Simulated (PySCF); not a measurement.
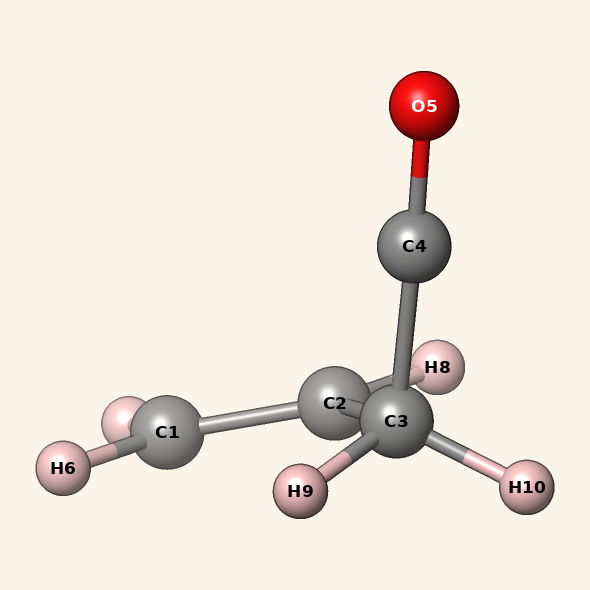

C2 lies behind C3. The molecule seen a little off the C3–C2 bond, C3 in front. Atoms fade into the background with distance from the viewer. Charge +1, singlet. The computed structure is the end point of a PBE0-D3(BJ)/def2-SVP optimisation. No frequency run is at hand to confirm it as a minimum.

Q: What is the torsion angle C4–C3–C2–C1? The sign is positive where the front bond must turn clockwise to cover the back bond.

A: −103°, anticlinal.

The PBE0-D3(BJ)/def2-SVP geometry optimisation behind this (10 atoms in its input) took 23 s (wall time) on one thread (processor not recorded).
